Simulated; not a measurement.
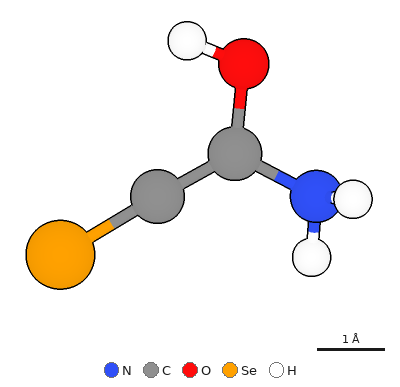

Starting structure of C2H3NOSe. A ball-and-stick model, seen at a tilt.

The start comes from PBE-D4/def2-SVP.

Theory: RKS PBE0-D4/def2-TZVP.

The input:
```yaml
crystal:
  periodic: [false, false, false]
  atoms:
    - {symbol: N, position_ang: [0.402383, -0.192631, 1.255275]}
    - {symbol: C, position_ang: [-0.117557, -0.227495, -0.044365]}
    - {symbol: O, position_ang: [-0.463954, -1.498916, -0.437865]}
    - {symbol: C, position_ang: [-0.267115, 0.870003, -0.798522]}
    - {symbol: Se, position_ang: [-0.561253, 2.338384, -1.655142]}
    - {symbol: H, position_ang: [1.344602, -0.597784, 1.341473]}
    - {symbol: H, position_ang: [0.362443, 0.733741, 1.686988]}
    - {symbol: H, position_ang: [-0.607349, -1.482302, -1.403641]}
basis:
  gaussian: {orbitals: def2-TZVP}
hamiltonian: {xc: pbe0, dispersion: d4}
relax: {f_tol: 0.005, max_steps: 150}
```

Command:
```bash
dft run in.yaml --threads 4 --pin off --events-out ev --progress --plain --max-ram 10444MiB
```

> Predict the outcome.

The energy falls by 1.28 kcal/mol in 9 geometry steps. The largest force component goes from 0.65 to 0.0011 eV/Å. H6 moves most after the best rigid fit: 0.17 Å. Largest moves by element: H 0.17 Å, Se 0.08 Å, O 0.07 Å, C 0.04 Å, N 0.03 Å. Near-neighbour distances that change, for instance: C2–C4 1.340 → 1.318 Å, C4–Se5 1.725 → 1.706 Å, N1–H6 1.029 → 1.013 Å, N1–H7 1.023 → 1.008 Å.

History of the run:

```
step  E − E(0), kcal/mol  largest force component, eV/Å
   0                0.00                         0.6498
   1               -1.04                         0.2595
   2               -1.17                         0.0974
   3               -1.20                         0.2004
   4               -1.27                         0.0640
   5               -1.27                         0.0648
   6               -1.28                         0.0155
   7               -1.28                         0.0075
   8               -1.28                         0.0060
   9               -1.28                         0.0011
```

Final geometry:

```xyz
8

N     0.3788   -0.1737    1.2625
C    -0.1055   -0.1917   -0.0367
O    -0.4124   -1.4548   -0.4444
C    -0.2884    0.8808   -0.7810
Se   -0.6284    2.2917   -1.6779
H     1.2250   -0.7180    1.3793
H     0.4797    0.7561    1.6383
H    -0.5567   -1.4475   -1.3959
```

After the run, drawn alike:

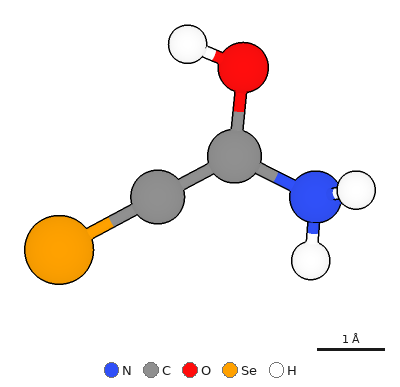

Cost: the PBE0-D4/def2-TZVP relaxation behind this (8 atoms in its input) took 23 s (wall time) on 4 threads of Intel Xeon Platinum 8488C. The host was shared, so the time is rough. The program was a development build.
